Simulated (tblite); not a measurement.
**Run report: Si2HSCl2F3, geometry relaxation**

The run: geometry relaxation of Si2HSCl2F3, SMILES F[Si@H](Cl)S[Si](F)(F)Cl. Method and program: GFN2-xTB geometry optimisation, gas phase (tblite 0.8.0).

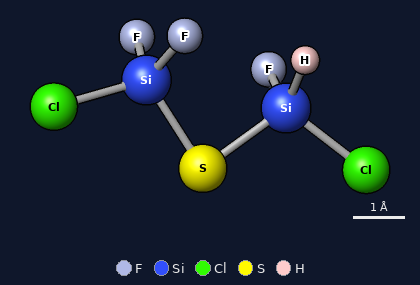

**Figure 1.** The structure as given in the input (ball-and-stick view, seen at a tilt). Bond lengths as drawn: Cl–Si 2.03 to 2.05 Å, F–Si 1.59 to 1.61 Å, H–Si 1.47 Å and S–Si 2.11 to 2.12 Å.

Input file:
```
{"job": {"xc": "GFN2-xTB", "basis": "xTB", "kind": "relax"}, "charge": 0, "multiplicity": 1}
F     -1.674600     0.285000     1.201000
Si    -1.458900     0.089000    -0.377300
Cl    -3.207100    -0.532700    -1.207800
S     -0.005300    -1.415700    -0.698300
Si     1.470400    -0.138400     0.115000
F      1.157900     0.199300     1.636000
F      1.526500     1.219300    -0.749300
Cl     3.296000    -1.061500    -0.013300
H     -1.091300     1.361800    -1.019000
```

The first line tells a small driver script what to run in tblite; the rest is the geometry in Å.

Machine: 1 CPU thread, shared host.

Run as:
```bash
OMP_NUM_THREADS=1 python <driver script> task.json out
```

Log:
```
step      E/eV     max force
  0    -838.51087    1.996
  1    -838.62455    1.154
  2    -838.69086    0.725
  3    -838.70714    0.464
  4    -838.74263    0.558
  5    -838.76031    0.539
  6    -838.77589    0.390
  7    -838.78188    0.207
  8    -838.78500    0.129
  9    -838.78668    0.141
 10    -838.78908    0.228
 11    -838.79269    0.299
 12    -838.79696    0.306
 13    -838.80024    0.241
 14    -838.80217    0.152
 15    -838.80350    0.109
 16    -838.80483    0.147
 17    -838.80645    0.157
 18    -838.80821    0.159
 19    -838.80970    0.128
 20    -838.81075    0.092
 21    -838.81144    0.076
 22    -838.81193    0.071
 23    -838.81249    0.093
 24    -838.81320    0.082
 25    -838.81394    0.081
 26    -838.81444    0.054
 27    -838.81467    0.039
 28    -838.81467    0.039
 29    -838.81474    0.029
 30    -838.81506    0.040
 31    -838.81515    0.037
 32    -838.81528    0.026
 33    -838.81531    0.015
 34    -838.81534    0.021
 35    -838.81537    0.020
 36    -838.81542    0.026
 37    -838.81546    0.021
 38    -838.81549    0.011
 39    -838.81550    0.009
 40    -838.81551    0.012
 41    -838.81552    0.015
 42    -838.81554    0.013
 43    -838.81556    0.015
 44    -838.81558    0.013
 45    -838.81559    0.008
 46    -838.81559    0.008
 47    -838.81560    0.010
 48    -838.81562    0.017
 49    -838.81564    0.021
 50    -838.81567    0.022
 51    -838.81571    0.021
 52    -838.81574    0.019
 53    -838.81576    0.021
 54    -838.81579    0.019
 55    -838.81582    0.019
 56    -838.81587    0.024
 57    -838.81591    0.020
 58    -838.81594    0.015
 59    -838.81595    0.008
 60    -838.81595    0.007
 61    -838.81596    0.007
 62    -838.81596    0.008
 63    -838.81597    0.009
 64    -838.81597    0.005
 65    -838.81598    0.004
 66    -838.81598    0.004
 67    -838.81598    0.007
 68    -838.81599    0.011
 69    -838.81599    0.014
 70    -838.81601    0.011
 71    -838.81601    0.005
 72    -838.81601    0.004
```

Trajectory as extended XYZ (Å, eV, eV/Å), 12 frames, from step=0 to step=72:
```
9
Properties=species:S:1:pos:R:3:forces:R:3 step=0 energy=-838.51087
F    -1.6746    0.2850    1.2010    0.0500   0.0470  -0.2170
Si   -1.4589    0.0890   -0.3773   -1.4580   0.4980  -0.7870
Cl   -3.2071   -0.5327   -1.2078    0.5860   0.1700   0.3970
S    -0.0053   -1.4157   -0.6983    0.2220  -0.1170   0.0620
Si    1.4704   -0.1384    0.1150    1.7380  -0.8630  -0.4690
F     1.1579    0.1993    1.6360    0.0460   0.3270  -0.1750
F     1.5265    1.2193   -0.7493   -0.0600  -0.2830   0.5940
Cl    3.2960   -1.0615   -0.0133   -0.9950   0.6270   0.1390
H    -1.0913    1.3618   -1.0190   -0.1290  -0.4050   0.4560
9
Properties=species:S:1:pos:R:3:forces:R:3 step=6 energy=-838.77589
F    -1.6823    0.3006    1.1467   -0.1320   0.0350   0.0610
Si   -1.5491    0.1032   -0.4351   -0.1260   0.0520  -0.0790
Cl   -3.2476   -0.5580   -1.1929   -0.0470  -0.0530   0.0330
S    -0.0168   -1.3840   -0.6830   -0.1060  -0.3280  -0.1830
Si    1.5536   -0.2253    0.0909    0.2850   0.0400   0.0520
F     1.1929    0.2621    1.5601    0.0600   0.0390   0.2020
F     1.5300    1.1932   -0.6417    0.0990   0.1250  -0.0820
Cl    3.3339   -1.0496    0.0020    0.0250  -0.0360   0.0060
H    -1.1011    1.3638   -0.9599   -0.0580   0.1250  -0.0100
9
Properties=species:S:1:pos:R:3:forces:R:3 step=13 energy=-838.80024
F    -1.7605    0.3152    1.1175    0.0070  -0.0160   0.0330
Si   -1.5750    0.1080   -0.4614    0.0200  -0.0440  -0.0090
Cl   -3.2827   -0.5930   -1.1706    0.0490  -0.0350  -0.0250
S    -0.0052   -1.3825   -0.7033   -0.1230   0.2020   0.0450
Si    1.5801   -0.2270    0.0986    0.1320  -0.0400  -0.0080
F     1.2595    0.2626    1.5816   -0.0090  -0.0110   0.0060
F     1.5954    1.1923   -0.6395    0.0050   0.0210  -0.0080
Cl    3.3569   -1.0703    0.0104   -0.0460  -0.0300   0.0000
H    -1.1550    1.4007   -0.9461   -0.0350  -0.0470  -0.0320
9
Properties=species:S:1:pos:R:3:forces:R:3 step=19 energy=-838.80970
F    -1.8025    0.3166    1.1173    0.0130   0.0230   0.0560
Si   -1.6018    0.1189   -0.4600   -0.0190   0.0130   0.0230
Cl   -3.2828   -0.6335   -1.1753   -0.0020  -0.0340  -0.0410
S    -0.0146   -1.3250   -0.7010    0.1240  -0.0160   0.0250
Si    1.6143   -0.2189    0.1030   -0.0600  -0.0530  -0.0390
F     1.2973    0.2528    1.5936    0.0150   0.0230  -0.0500
F     1.6415    1.1972   -0.6422    0.0260   0.0030   0.0590
Cl    3.3662   -1.1110    0.0118   -0.0710  -0.0040  -0.0090
H    -1.2040    1.4088   -0.9602   -0.0250   0.0440  -0.0230
9
Properties=species:S:1:pos:R:3:forces:R:3 step=26 energy=-838.81444
F    -1.8178    0.3292    1.1286    0.0200   0.0040  -0.0380
Si   -1.6132    0.1253   -0.4493   -0.0320   0.0210  -0.0180
Cl   -3.2652   -0.6713   -1.1925    0.0170  -0.0040   0.0160
S    -0.0118   -1.3046   -0.7002    0.0260  -0.0100   0.0000
Si    1.6226   -0.2168    0.0985   -0.0290   0.0300   0.0180
F     1.3228    0.2623    1.5891   -0.0190   0.0080   0.0220
F     1.6835    1.2112   -0.6194   -0.0030   0.0070  -0.0130
Cl    3.3476   -1.1505    0.0036    0.0260  -0.0420  -0.0210
H    -1.2551    1.4213   -0.9714   -0.0050  -0.0130   0.0330
9
Properties=species:S:1:pos:R:3:forces:R:3 step=32 energy=-838.81528
F    -1.8138    0.3317    1.1228    0.0050   0.0000  -0.0020
Si   -1.6155    0.1250   -0.4548    0.0200  -0.0050  -0.0010
Cl   -3.2654   -0.6785   -1.1910    0.0060  -0.0090   0.0040
S    -0.0064   -1.3015   -0.6993   -0.0230  -0.0020  -0.0110
Si    1.6239   -0.2129    0.1033   -0.0030   0.0010   0.0020
F     1.3196    0.2652    1.5935    0.0030   0.0100   0.0010
F     1.6854    1.2123   -0.6204    0.0050   0.0050   0.0090
Cl    3.3438   -1.1600   -0.0022   -0.0100  -0.0040  -0.0020
H    -1.2580    1.4247   -0.9648   -0.0020   0.0030  -0.0010
9
Properties=species:S:1:pos:R:3:forces:R:3 step=39 energy=-838.81550
F    -1.8088    0.3320    1.1208    0.0040   0.0000   0.0080
Si   -1.6128    0.1253   -0.4570    0.0020   0.0000   0.0050
Cl   -3.2617   -0.6841   -1.1880   -0.0050  -0.0060  -0.0030
S    -0.0072   -1.3020   -0.7032   -0.0010   0.0060  -0.0040
Si    1.6201   -0.2122    0.1047    0.0080   0.0030   0.0000
F     1.3186    0.2702    1.5942   -0.0030  -0.0030  -0.0020
F     1.6872    1.2142   -0.6162   -0.0010   0.0020   0.0000
Cl    3.3368   -1.1644   -0.0046   -0.0020  -0.0050   0.0040
H    -1.2587    1.4271   -0.9636   -0.0010   0.0020  -0.0080
9
Properties=species:S:1:pos:R:3:forces:R:3 step=45 energy=-838.81559
F    -1.8042    0.3322    1.1229    0.0000   0.0020  -0.0060
Si   -1.6131    0.1264   -0.4558   -0.0040  -0.0010  -0.0040
Cl   -3.2602   -0.6886   -1.1865    0.0010   0.0040   0.0070
S    -0.0067   -1.2981   -0.7073    0.0070   0.0010  -0.0020
Si    1.6205   -0.2106    0.1044    0.0000  -0.0010  -0.0010
F     1.3166    0.2704    1.5938    0.0000  -0.0040  -0.0010
F     1.6880    1.2171   -0.6140    0.0050  -0.0020   0.0010
Cl    3.3333   -1.1700   -0.0032   -0.0020   0.0030   0.0040
H    -1.2607    1.4273   -0.9672   -0.0070  -0.0030   0.0020
9
Properties=species:S:1:pos:R:3:forces:R:3 step=52 energy=-838.81574
F    -1.7955    0.3364    1.1213    0.0050  -0.0050  -0.0010
Si   -1.6129    0.1254   -0.4576   -0.0120   0.0090  -0.0040
Cl   -3.2628   -0.6950   -1.1747   -0.0040  -0.0060   0.0040
S    -0.0013   -1.2901   -0.7216   -0.0100  -0.0030  -0.0050
Si    1.6220   -0.2080    0.1034   -0.0020  -0.0050   0.0030
F     1.3123    0.2655    1.5937   -0.0040   0.0060   0.0040
F     1.6983    1.2216   -0.6096    0.0040   0.0000   0.0030
Cl    3.3286   -1.1777    0.0054    0.0190  -0.0010  -0.0010
H    -1.2752    1.4280   -0.9735    0.0040   0.0040  -0.0030
9
Properties=species:S:1:pos:R:3:forces:R:3 step=58 energy=-838.81594
F    -1.7825    0.3389    1.1183    0.0000  -0.0010   0.0020
Si   -1.6173    0.1281   -0.4625    0.0140  -0.0040   0.0030
Cl   -3.2696   -0.7060   -1.1574   -0.0030  -0.0020   0.0000
S     0.0008   -1.2794   -0.7402    0.0000   0.0100   0.0030
Si    1.6240   -0.2092    0.1037   -0.0020  -0.0010   0.0000
F     1.3049    0.2616    1.5932   -0.0030  -0.0040  -0.0030
F     1.7136    1.2238   -0.6013    0.0000  -0.0070   0.0000
Cl    3.3299   -1.1837    0.0158   -0.0070   0.0070  -0.0010
H    -1.2904    1.4320   -0.9825    0.0020   0.0030  -0.0040
9
Properties=species:S:1:pos:R:3:forces:R:3 step=65 energy=-838.81598
F    -1.7791    0.3392    1.1183    0.0030   0.0030  -0.0010
Si   -1.6163    0.1291   -0.4629    0.0000  -0.0010   0.0000
Cl   -3.2696   -0.7082   -1.1526    0.0000   0.0010   0.0010
S     0.0015   -1.2768   -0.7444    0.0010  -0.0020   0.0000
Si    1.6233   -0.2093    0.1044    0.0010  -0.0010  -0.0020
F     1.3009    0.2592    1.5938   -0.0020  -0.0010  -0.0030
F     1.7164    1.2233   -0.6007   -0.0030   0.0010   0.0030
Cl    3.3290   -1.1833    0.0172    0.0000   0.0010   0.0010
H    -1.2925    1.4328   -0.9860    0.0010  -0.0020   0.0010
9
Properties=species:S:1:pos:R:3:forces:R:3 step=72 energy=-838.81601
F    -1.7720    0.3431    1.1178    0.0020  -0.0010  -0.0010
Si   -1.6142    0.1290   -0.4632   -0.0010   0.0000  -0.0010
Cl   -3.2700   -0.7086   -1.1465   -0.0020   0.0000   0.0010
S     0.0023   -1.2775   -0.7495   -0.0010   0.0000   0.0000
Si    1.6221   -0.2103    0.1035   -0.0010   0.0010   0.0000
F     1.2926    0.2550    1.5922    0.0030  -0.0010   0.0020
F     1.7150    1.2241   -0.5977   -0.0010   0.0010   0.0000
Cl    3.3299   -1.1809    0.0193   -0.0010   0.0010   0.0010
H    -1.2920    1.4320   -0.9888    0.0020  -0.0010  -0.0010
```

Key numbers:

| quantity | value |
| --- | --- |
| outcome | converged |
| total energy | −838.8160 eV |
| wall time | 0.79 s |
| peak memory | 0.18 GiB |

Hardware used: one thread of Intel Xeon Platinum 8488C. The machine was shared with other jobs.
